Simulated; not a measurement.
# Stack of 1T-SnBr2 under TiSi2P4, upper layer turned by 180° in a perpendicular field

Wanted: the out-of-plane response of the stack of 1T-SnBr2 under TiSi2P4, upper layer turned by 180°. A positive field points along +c.

Main program and level: unnamed code; plane-wave DFT, PBE-D4, built-in PAW, in the first sound run; inputs show where later runs differ.

### 1. Set-up

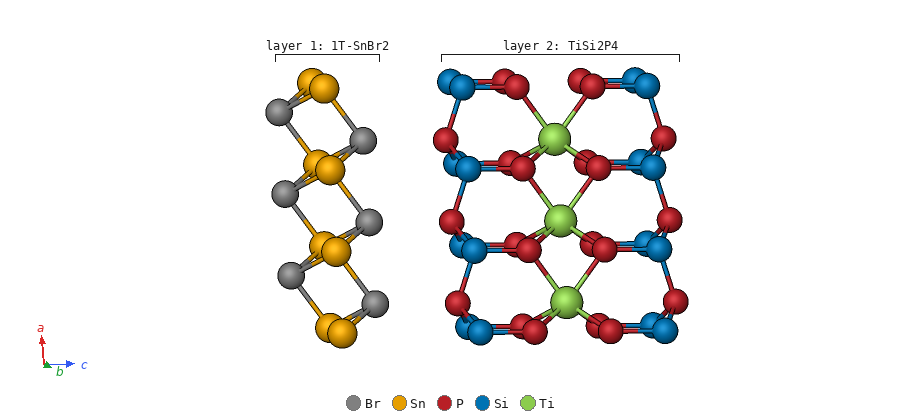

The starting structure, seen from the side, with the c axis across the page (bromine grey, tin orange, phosphorus red, silicon blue, titanium green). 3×1×1 cells are drawn. Some periodic images of atoms are drawn too.

The cell holds 10 atoms: 2 Br, 1 Sn, 4 P, 2 Si and 1 Ti. Cell: a = 3.507 Å, b = 3.507 Å, c = 60.377 Å, α = 90.0°, β = 90.0°, γ = 120.0°. Regions: layer 1: 1T-SnBr2, 3 atoms (2 Br and 1 Sn); layer 2: TiSi2P4, 7 atoms (4 P, 2 Si and 1 Ti). Vacuum lies along c.

### 2. Relaxing the slab

The starting cell is a guess, so the in-plane lattice and the atoms are relaxed first, with the slab cut off from its images along the normal.

input.yaml reads:

```yaml
crystal:
  lattice:
    - [3.5071765, 0.0, 0.0]
    - [-1.75358825, 3.0373039446, 0.0]
    - [0.0, 0.0, 60.3772263907]
  atoms:
    - { symbol: Br, position: [0.6666666667, 0.3333333333, 0.378453953] }
    - { symbol: Sn, position: [0.0, 0.0, 0.4035190222] }
    - { symbol: Br, position: [0.3333333333, 0.6666666667, 0.4285840914] }
    - { symbol: P, position: [0.3333333333, 0.6666666667, 0.4815842073] }
    - { symbol: Si, position: [0.0, 0.0, 0.4922577308] }
    - { symbol: P, position: [0.0, 0.0, 0.5272046822] }
    - { symbol: Ti, position: [0.3333333333, 0.6666666667, 0.5515651272] }
    - { symbol: P, position: [0.0, 0.0, 0.5759255721] }
    - { symbol: Si, position: [0.0, 0.0, 0.6108725236] }
    - { symbol: P, position: [0.3333333333, 0.6666666667, 0.621546047] }
  periodic: [true, true, false]
kpoints:
  mp_grid: { grid: [12, 12, 1] }
hamiltonian:
  xc: pbe
  dispersion: d4
scf:
  occupations: { method: fermi_dirac, width: 0.05 }
  convergence: { dr2_threshold: 1.0e-09 }
relax:
  f_tol: 0.004
  max_steps: 90
  cell: {}
output:
  write_potential: true
  write_density: true
  volumetric_format: npy
```

On the command line:

```bash
$ dft run input.yaml --threads 4 --pin off --max-ram 12288MiB --backend cpu --events-out ev --progress --plain --runs-dir out
```

Numbers of over 12 decimals in the logs are rounded to 6 here.

Output:

```text
Warning: relax.cell: scf.convergence.dr2_threshold = 1e-9 eV is looser than the 1.64212914517e-10 eV advised for a relaxation that steers and ends on the stress (1e-10 eV for each atom of the cell: 10, times the square of relax.cell.stress_2d_tol = 0.05 N/m over 24.7 Å (the atoms' height at the walk's start and 5 Å past either face), 2.026e-2 GPa, over a crystal's default 0.05). What an SCF threshold leaves in a stress goes as its square root, and in the free energy as the threshold itself, and one threshold admits the most on a small cell: [figures from the program's tests cut] Set scf.convergence.dr2_threshold to 1.64212914517e-10 eV or tighter. [rest of the remark cut]
Engine: dft, x86_64-unknown-linux-gnu
Pseudopotentials: kind: paw
Pseudopotential: Br, paw, valence charge 7, recommended cutoff 420 eV (normal), Br.paw
Pseudopotential: Sn, paw, valence charge 14, recommended cutoff 420 eV (normal), Sn.paw
Pseudopotential: P, paw, valence charge 5, recommended cutoff 420 eV (normal), P.paw
Pseudopotential: Si, paw, valence charge 4, recommended cutoff 420 eV (normal), Si.paw
Pseudopotential: Ti, paw, valence charge 12, recommended cutoff 420 eV (normal), Ti.paw
Functional definition: PBE
  parameter kappa = 0.804
  parameter beta = 0.066725
  exchange = pbe_x(kappa = kappa, mu = beta*pi^2/3)
  correlation = pbe_c(beta = beta)
Crystal: 10 atoms, lattice volume = 643.160 Å³
Basis set: ecut = 420 eV, 12519 PW (Γ), exchange–correlation on 48×48×810 points (8 copies of the dense FFT grid, shifted against one another)
Bands: 44, of which v1, the nominal top of the filled ones, is band 34 counted from 1 (33 counted from 0)
Symmetry: 6 space group operations
Space group: P3m1 (ITA 156), of the structure as read, at distance tolerance 8.6e-5 Å
k-points: 19 of 144 (time reversal used)
Non-local potential: Br, projectors of the file, l = 0: 2, l = 1: 2, l = 2: 2
Non-local potential: Sn, projectors of the file, l = 0: 2, l = 1: 2, l = 2: 2, l = 3: 2
Non-local potential: P, projectors of the file, l = 0: 2, l = 1: 2, l = 2: 2
Non-local potential: Si, projectors of the file, l = 0: 2, l = 1: 2, l = 2: 2
Non-local potential: Ti, projectors of the file, l = 0: 3, l = 1: 2, l = 2: 3, l = 3: 1
PAW form: soft (Blöchl's): semilocal exchange-correlation on the pseudo side does not see the compensation charge
PAW one-centre angular grid: Br, 110 points (default); XC on 64 Gauss nodes
PAW one-centre angular grid: Sn, 590 points (default); XC on 64 Gauss nodes
PAW one-centre angular grid: P, 110 points (default); XC on 64 Gauss nodes
PAW one-centre angular grid: Si, 110 points (default); XC on 64 Gauss nodes
PAW one-centre angular grid: Ti, 590 points (default); XC on 64 Gauss nodes
Initial density: superposition of atomic densities (neutral atoms: chi_scale 0, normalization atom), corrected by the library's trained network
Initial wavefunctions: pseudopotential atomic-orbital guess
Functional: x = pbe(κ = 0.804, μ = 0.219515), c = pbe(β = 0.066725)
SCF iter   1: F=—  HF=-18386.710568 eV  |F-HF|=—  |Δ(HF+E_count)|=         —  Δρ=7.98e-3  dr2=1.85e1  ethr=1.77e-3  ⟨swp⟩=14.6  Hψ=6552  notcnv=0  defer=26
preconditioner: auto → LDOS  [metal: Δε(μ)=0.050 eV  Ē_g=8.856 eV  σ=0.050 eV  W_gap=0.23  n_scr=36 (ndim 8)  ℏωp=10.3 eV  f_vac=0.691  D(μ)=5.48/eV (n_scr^D=22)  β→1.0]
SCF iter   2: F=—  HF=-18386.493017 eV  |F-HF|=—  |Δ(HF+E_count)|=   2.18e-1  Δρ=2.73e-3  dr2=1.02e0  ethr=1.77e-3  ⟨swp⟩=3.6  Hψ=1457  notcnv=0  defer=44
SCF iter   3: F=—  HF=-18386.483212 eV  |F-HF|=—  |Δ(HF+E_count)|=   9.80e-3  Δρ=1.79e-3  dr2=1.23e-1  ethr=1.49e-3  ⟨swp⟩=3.3  Hψ=1437  notcnv=0  defer=44
SCF iter   4: F=—  HF=-18386.467817 eV  |F-HF|=—  |Δ(HF+E_count)|=   1.54e-2  Δρ=5.13e-4  dr2=1.80e-2  ethr=1.82e-4  ⟨swp⟩=3.6  Hψ=1748  notcnv=0  defer=46
SCF iter   5: F=—  HF=-18386.467152 eV  |F-HF|=—  |Δ(HF+E_count)|=   6.65e-4  Δρ=2.25e-4  dr2=2.23e-3  ethr=2.64e-5  ⟨swp⟩=2.4  Hψ=1296  notcnv=0  defer=46
SCF iter   6: F=—  HF=-18386.467143 eV  |F-HF|=—  |Δ(HF+E_count)|=   9.36e-6  Δρ=8.38e-5  dr2=1.31e-4  ethr=3.27e-6  ⟨swp⟩=2.8  Hψ=1396  notcnv=0  defer=46
SCF iter   7: F=—  HF=-18386.467122 eV  |F-HF|=—  |Δ(HF+E_count)|=   2.14e-5  Δρ=4.21e-5  dr2=2.16e-5  ethr=1.93e-7  ⟨swp⟩=3.2  Hψ=1650  notcnv=0  defer=46
SCF iter   8: F=—  HF=-18386.467030 eV  |F-HF|=—  |Δ(HF+E_count)|=   9.15e-5  Δρ=2.37e-5  dr2=6.37e-6  ethr=3.18e-8  ⟨swp⟩=3.0  Hψ=1594  notcnv=0  defer=46
SCF iter   9: F=—  HF=-18386.467195 eV  |F-HF|=—  |Δ(HF+E_count)|=   1.64e-4  Δρ=6.82e-6  dr2=1.04e-6  ethr=9.37e-9  ⟨swp⟩=2.6  Hψ=1339  notcnv=0  defer=46
SCF iter  10: F=—  HF=-18386.467195 eV  |F-HF|=—  |Δ(HF+E_count)|=   3.03e-7  Δρ=2.11e-6  dr2=1.44e-7  ethr=1.54e-9  ⟨swp⟩=2.8  Hψ=1441  notcnv=0  defer=46
SCF iter  11: F=—  HF=-18386.467195 eV  |F-HF|=—  |Δ(HF+E_count)|=   6.19e-8  Δρ=8.14e-7  dr2=8.55e-9  ethr=2.12e-10  ⟨swp⟩=3.3  Hψ=1639  notcnv=0  defer=46
SCF iter  12: F=—  HF=-18386.467195 eV  |F-HF|=—  |Δ(HF+E_count)|=   1.45e-8  Δρ=2.47e-7  dr2=1.89e-9  ethr=1.47e-12  ⟨swp⟩=14.4  Hψ=7971  notcnv=0
SCF iter  13: F=-18386.467195 eV  HF=-18386.467195 eV  |F-HF|=3.26e-9  |Δ(HF+E_count)|=   1.09e-9  Δρ=7.10e-8  dr2=1.24e-10  ethr=1.47e-12  ⟨swp⟩=11.5  Hψ=6301  notcnv=0
SCF 1 converged in 13 iterations: F = -18386.467195 eV  dr2 = 1.24e-10
  greatest PAW one-centre occupation: 0.999 electrons in one spin orbital (limit 2), on the Ti atom at site 6 (counted from 0), in its partial waves of l = 0
relax step   1: F+E_penalty+E_count = -18386.46719506 eV  Δ(F+E_penalty+E_count) = +0.000e0 eV  max|allowed force component| = 5.809e0 eV/Å  Δτ_max = 0.0000 Å  P = +39.898 N/m  Ω = 643.160 Å³  fix = [c, alpha, beta]  reactions: c +0.000 N/m  (13 SCF iters, accepted)
Crystal: 10 atoms, lattice volume = 656.780 Å³
Basis set: ecut = 420 eV, 12699 PW (Γ), exchange–correlation on 48×48×810 points (8 copies of the dense FFT grid, shifted against one another)
Initial density: handed on by an earlier stage of this run
Initial wavefunctions: those handed on with the density
iter 1 solved again at ethr=1.27e-3 eV; its pass at ethr=3.10e-3 eV (dr2=8.65e-1 eV) is discarded
SCF iter   1: F=—  HF=-18389.287738 eV  |F-HF|=—  |Δ(HF+E_count)|=         —  Δρ=3.57e-3  dr2=8.82e-1  ethr=1.27e-3  ⟨swp⟩=2.7  Hψ=6491  notcnv=0  defer=2
preconditioner: auto → LDOS  [insulator: Δε(μ)=0.129 eV  Ē_g=8.682 eV  σ=0.050 eV  W_gap=0.52  n_scr=34 (ndim 8)  ℏωp=10.2 eV  f_vac=0.687  D(μ)=0.89/eV (n_scr^D=8)  ε∞_Penn≈2.4  β→1.0]
[...]
relax step   8: F+E_penalty+E_count = -18391.46981345 eV  Δ(F+E_penalty+E_count) = -3.412e-2 eV  max|allowed force component| = 1.265e-1 eV/Å  Δτ_max = 0.2000 Å  P = -0.047 N/m  Ω = 680.733 Å³  energy of the carried Pulay correction = -2.584e-3 eV  fix = [c, alpha, beta]  reactions: c -0.000 N/m  (14 SCF iters, accepted)
relax step   9: F+E_penalty+E_count = -18391.47425892 eV  Δ(F+E_penalty+E_count) = -4.445e-3 eV  max|allowed force component| = 2.786e-2 eV/Å  Δτ_max = 0.0769 Å  P = +0.042 N/m  Ω = 681.257 Å³  energy of the carried Pulay correction = -2.619e-3 eV  fix = [c, alpha, beta]  reactions: c +0.000 N/m  (14 SCF iters, accepted)
relax step  10: F+E_penalty+E_count = -18391.47448956 eV  Δ(F+E_penalty+E_count) = -2.306e-4 eV  max|allowed force component| = 2.014e-3 eV/Å  Δτ_max = 0.0169 Å  P = -0.004 N/m  Ω = 681.186 Å³  energy of the carried Pulay correction = -2.614e-3 eV  fix = [c, alpha, beta]  reactions: c -0.000 N/m  (11 SCF iters, accepted)
relax step  11: F+E_penalty+E_count = -18391.47451742 eV  Δ(F+E_penalty+E_count) = -2.786e-5 eV  max|allowed force component| = 1.126e-3 eV/Å  Δτ_max = 0.0082 Å  P = -0.003 N/m  Ω = 681.129 Å³  energy of the carried Pulay correction = -2.610e-3 eV  fix = [c, alpha, beta]  reactions: c -0.000 N/m  (11 SCF iters, accepted)
Basis set: ecut = 420 eV, 13125 PW (Γ), exchange–correlation on 50×50×810 points (8 copies of the dense FFT grid, shifted against one another)
Initial wavefunctions: pseudopotential atomic-orbital guess (no wavefunctions were taken with the density)
iter 1 solved again at ethr=4.28e-7 eV; its pass at ethr=3.10e-3 eV (dr2=2.91e-4 eV) is discarded
SCF iter   1: F=—  HF=-18391.475832 eV  |F-HF|=—  |Δ(HF+E_count)|=         —  Δρ=5.68e-5  dr2=9.58e-7  ethr=4.28e-7  ⟨swp⟩=5.5  Hψ=9180  notcnv=0
SCF iter   2: F=—  HF=-18391.476691 eV  |F-HF|=—  |Δ(HF+E_count)|=   8.58e-4  Δρ=6.08e-6  dr2=2.37e-7  ethr=1.41e-9  ⟨swp⟩=4.2  Hψ=2549  notcnv=0
SCF iter   3: F=—  HF=-18391.476689 eV  |F-HF|=—  |Δ(HF+E_count)|=   1.59e-6  Δρ=5.75e-6  dr2=1.01e-6  ethr=3.48e-10  ⟨swp⟩=2.7  Hψ=1645  notcnv=0  recentre
SCF iter   4: F=—  HF=-18391.476690 eV  |F-HF|=—  |Δ(HF+E_count)|=   1.50e-6  Δρ=2.45e-6  dr2=3.21e-7  ethr=3.48e-10  ⟨swp⟩=2.7  Hψ=1622  notcnv=0
SCF iter   5: F=—  HF=-18391.476690 eV  |F-HF|=—  |Δ(HF+E_count)|=   2.27e-9  Δρ=1.20e-6  dr2=2.47e-8  ethr=3.48e-10  ⟨swp⟩=2.2  Hψ=940  notcnv=0
SCF iter   6: F=-18391.476690 eV  HF=-18391.476690 eV  |F-HF|=1.73e-8  |Δ(HF+E_count)|=   3.63e-9  Δρ=2.80e-7  dr2=3.16e-10  ethr=1.47e-12  ⟨swp⟩=15.4  Hψ=8771  notcnv=0
SCF 12 converged in 6 iterations: F = -18391.476690 eV  dr2 = 3.16e-10
relax step  12: F+E_penalty+E_count = -18391.47669045 eV  Δ(F+E_penalty+E_count) = -2.173e-3 eV  max|allowed force component| = 1.340e-3 eV/Å  Δτ_max = 0.0000 Å  P = +0.004 N/m  Ω = 681.129 Å³  fix = [c, alpha, beta]  reactions: c +0.000 N/m  stress off target by 4.38e-3 N/m on what of the cell is left free  SCF on the basis re-selected at this cell (its energy is not comparable with the rows above)  (6 SCF iters)
basis re-selected at this cell: Δ(F+E_penalty+E_count) = -2.173e-3 eV, ΔP = +0.008 N/m vs the last step (what re-selecting the basis moved, of the pressure what is left beyond the Pulay correction that the steps carried, after the strain that the cell walked since its last selection, with what the two solves' SCF thresholds leave and, on support functions, any second-order correction that the steps lacked; it is no measure of the basis error at this ecutwfc). The dense FFT grid was sized anew with the basis: this SCF ran on 25×25×405 points, the steps before it on 24×24×405, so part of this shift can come from that change (see relax.cell in the input reference). [rest of the remark cut]
WARN: The output density's exchange-correlation potential varies sharply where the density is thin. Do not read a vacuum level from v_tot or v_xc, or from such a field of the output density. On a cell that repeats whose density bears no net charge and no dipole along the vacuum's axis use v_es (v_loc + v_h of the components); under efield.dipole_correction with no amplitude use v_es + v_field, which holds any externa [...]
SCF converged after 6 iterations
Free energy (F): -18391.476690 eV
Harris-Foulkes:  -18391.476690 eV  (|F-HF|=1.73e-8)
Internal energy: -18391.472993 eV  (E = F + TS)
E sigma→0 (E₀):  -18391.474842 eV
Entropy (-TS):   -0.003697 eV (-0.370 meV/atom)
Fermi energy:    -5.633972 eV
--- Per-component energies (eV) ---
  E_band       = -1174.069174
  E_kinetic    = 1087.246231
  E_local      = -323845.434258  (includes V_loc(G=0)·N_el)
  E_nonlocal   = 301.811960
  E_hartree    = 161310.412765
  E_xc         = -1366.817729
  E_vxc        = -762.941143  (∫ρ·V_xc dr)
  E_paw        = -12974.869050  (= ΣΔE_a)
  E_vpaw       = -575.581769  (= ΣTr[D̂ρ^β])
  E_aug_tail   = 0.000144  (compensation charges beyond the density's cutoff)
  E_ewald      = 157099.203910
  E_disp       = -3.026965  (pairwise vdW)
  E_smearing   = -0.003697  (= −TS)
  E_closure    = -0.000000  (closes the sum)
  Σ components = -18391.476690   (vs F -18391.476690, Δ=0.00e0)
--- Forces (eV/Å), atoms counted from 1 ---
  atom   1  Br    -0.00000000     0.00000000     0.00004389
  atom   2  Sn     0.00000000    -0.00000000     0.00014133
  atom   3  Br     0.00000000    -0.00000000    -0.00051818
  atom   4  P     -0.00000000     0.00000000     0.00133984
  atom   5  Si     0.00000000    -0.00000000    -0.00102065
  atom   6  P     -0.00000000     0.00000000     0.00026344
  atom   7  Ti    -0.00000000     0.00000000     0.00004676
  atom   8  P      0.00000000     0.00000000    -0.00008537
  atom   9  Si     0.00000000    -0.00000000     0.00040746
  atom  10  P      0.00000000     0.00000000    -0.00061836
  max |Σ_I F_I| component: 1.51e-7 eV/Å
--- 2D stress c σ (N/m, compression-positive) ---
        0.004381      -0.000000      -0.000000
       -0.000000       0.004381       0.000000
       -0.000000       0.000000       0.000000
  P = ½ c Tr σ = 0.0044 N/m
--- Band table (eV; the first three rows and the last of 19) ---
  k-point 0: bands = [... 30 lower, -6.5369, -5.9104, -5.7804, -5.7804, -4.7461, -3.2253, -3.1258, -3.0782, ... 6 higher]
  k-point 1: bands = [... 30 lower, -6.3646, -5.9596, -5.8799, -5.8180, -4.7198, -3.2488, -3.1104, -2.9096, ... 6 higher]
  k-point 2: bands = [... 30 lower, -6.4703, -6.2164, -6.1250, -5.8535, -4.8676, -3.4793, -3.4303, -2.8390, ... 6 higher]
  k-point 18: bands = [... 30 lower, -7.9131, -6.8808, -6.8009, -6.1021, -4.6920, -4.0967, -4.0078, -3.9550, ... 6 higher]
  the weakly bound empty levels are not read free of the cell's end (no_gap_told)
--- Relaxed structure (11 steps of the walk, 11 accepted, 1 SCFs on fresh bases) ---
  F+E_penalty+E_count = -18391.47669045 eV   max|allowed force component| = 1.340e-3 eV/Å   (the final SCF, on the basis selected at the relaxed cell)
  cell:  # Å, volume = 681.1289 Å³
    - [3.609215, 0, 0]
    - [-1.804608, 3.125672, 0]
    - [0, 0, 60.3772263907]
  atoms:
    - { symbol: Br, position: [0.666667, 0.333333, 0.353994] }
    - { symbol: Sn, position: [-4.670429728554947e-17, -4.2685693445848104e-17, 0.388255] }
    - { symbol: Br, position: [0.333333, 0.666667, 0.422611] }
    - { symbol: P, position: [0.333333, 0.666667, 0.481889] }
    - { symbol: Si, position: [7.355749778735138e-18, -2.723996571319536e-17, 0.497989] }
    - { symbol: P, position: [1.3114815331076469e-17, -2.559451841252641e-17, 0.535173] }
    - { symbol: Ti, position: [0.333333, 0.666667, 0.558089] }
    - { symbol: P, position: [5.682678123824499e-18, -2.7717986186026973e-17, 0.581007] }
    - { symbol: Si, position: [1.1456914686283812e-17, -2.6068204311038613e-17, 0.618197] }
    - { symbol: P, position: [0.333333, 0.666667, 0.634311] }
```

It took 3.2 min on 4 threads of Intel Xeon Platinum 8488C (Sapphire Rapids), shared host; peak memory 1.4 GiB; 12 min of CPU time.

The steps of the relaxation:

```
step  energy less that of the first step (eV)  largest force component (eV/Å)  volume (Å³)
   1                                   0.0000                          5.8090       643.16
   2                                  -2.7371                          3.3227       656.78
   3                                  -4.0043                          1.7508       666.68
   4                                  -4.4818                          0.8959       678.83
   5                                  -4.7309                          0.4319       686.12
   6                                  -4.8804                          0.1879       685.67
   7                                  -4.9685                          0.0897       682.70
   8                                  -5.0026                          0.1265       680.73
   9                                  -5.0071                          0.0279       681.26
  10                                  -5.0073                          0.0020       681.19
  11                                  -5.0073                          0.0011       681.13
 12*                                  -5.0095                          0.0013       681.13
```

Relaxation steps marked * repeat the geometry before them on a plane-wave basis chosen anew for their cell, so energy and pressure can jump there.

The run keeps the 6 symmetry operations that it works with, so distortions that break them were not tested.

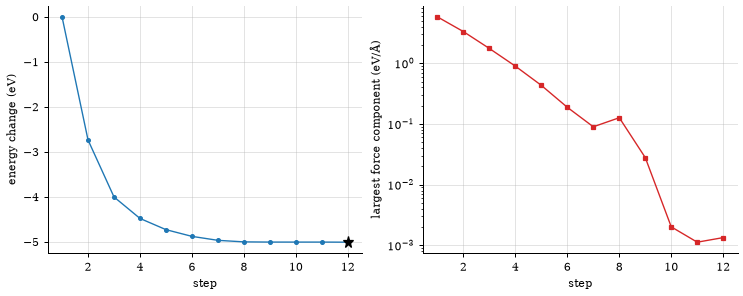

Energy and largest force along the relaxation. Stars mark steps on a basis chosen anew.

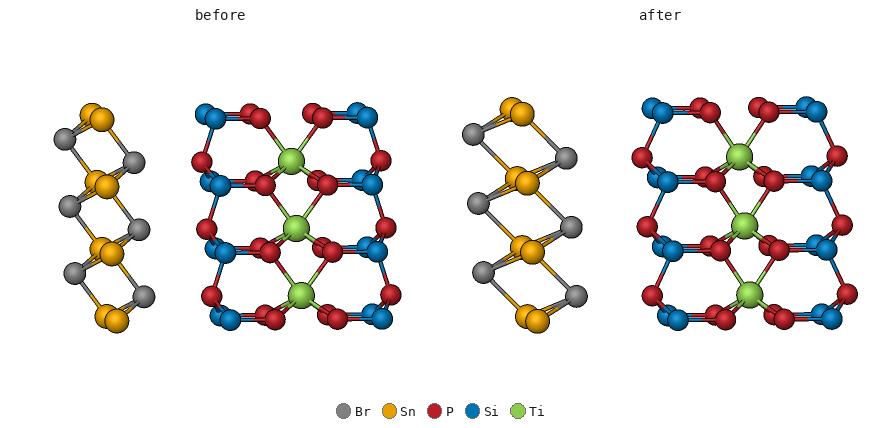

Before and after, at one scale.

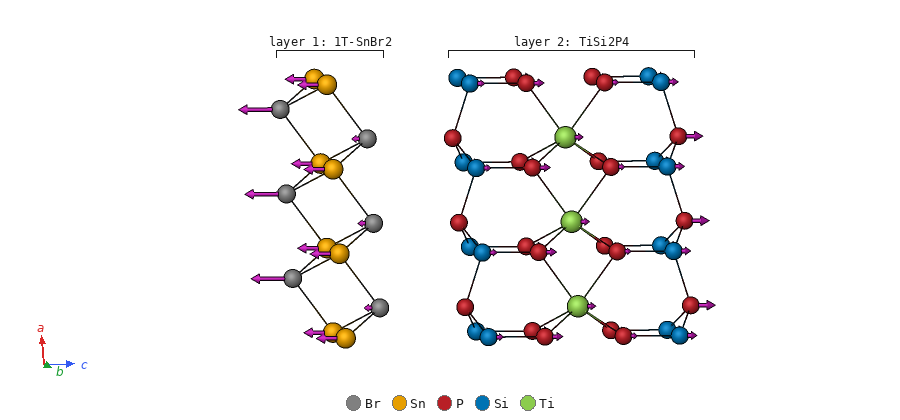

Displacements in the relaxation, scaled, measured against the changing cell; the longest in the cell stands for 1.48 Å. 3×1×1 cells are drawn. Some periodic images of atoms are drawn too.

```csv
cell as run,before,after,change
a (Å),3.507,3.609,+2.9 %
b (Å),3.507,3.609,+2.9 %
```

The atoms that moved most (Å, along periodic axes as changes of fractional coordinates times the final cell, across vacuum about the mean position):

```
atom     dx     dy      dz  length
 Br1  0.000  0.000  -1.477   1.477
 Sn2  0.000  0.000  -0.922   0.922
 P10  0.000  0.000   0.771   0.771
  P6  0.000  0.000   0.481   0.481
 Si9  0.000  0.000   0.442   0.442
 Ti7  0.000  0.000   0.394   0.394
 Br3  0.000  0.000  -0.361   0.361
 Si5  0.000  0.000   0.346   0.346
```

Numbers from this step:

```
energy at zero smearing : -18391.4748 eV
```

The lattice constant a goes from 3.507 to 3.609 Å.

(Continued in part 2 of 4.)

[Logs are printed without paths, hosts, clocks, repeated set-up lines and the standing remarks that a program may print on its own settings, such as how far it seeks lower states.]

[Hosts, paths, dates, database ids (printed as entryN), source tags and the programs' standing remarks are cut or masked in the printed files.]

[Maps of the electrostatic potential energy from the program leave out the sawtooth potential of an applied field or a dipole correction, so their vacuum need not be flat; planar profiles and work functions include it.]
